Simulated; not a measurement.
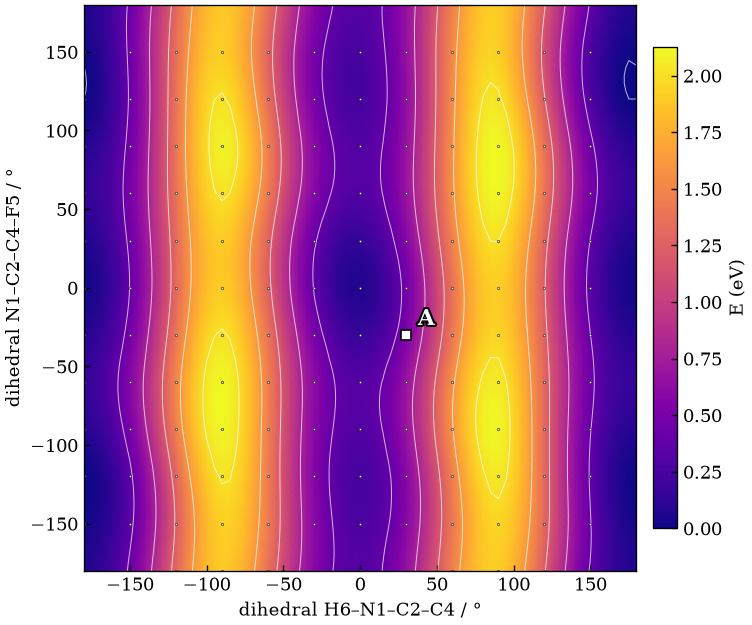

C2H3BrFN, SMILES N=C(Br)CF. First axis: dihedral H6–N1–C2–C4. Second axis: dihedral N1–C2–C4–F5. Nothing is relaxed (all other coordinates rigid). The grid has 12 × 12 points. All energies are given in eV relative to the lowest grid point. The dihedral twists a double bond; near 90° a spin-restricted reference is unreliable. Computed with RHF/def2-TZVP.

Drawn: a smooth colour map with a few white contour lines, dots at the grid points, the point A. Between grid points the surface is interpolated.

Is A at rest? If not, where is it pushed?

Answer. A, at dihedral H6–N1–C2–C4 = 30°, dihedral N1–C2–C4–F5 = −30°, is not a stationary point. The computed force is 0.023 eV for each degree towards smaller values of dihedral H6–N1–C2–C4 and 0.0048 eV for each degree towards larger values of dihedral N1–C2–C4–F5.

Cost: the run behind this (8 atoms in its input) took 38 min on one thread of Arm Neoverse N1. The host was shared with other jobs. The program was a development build.
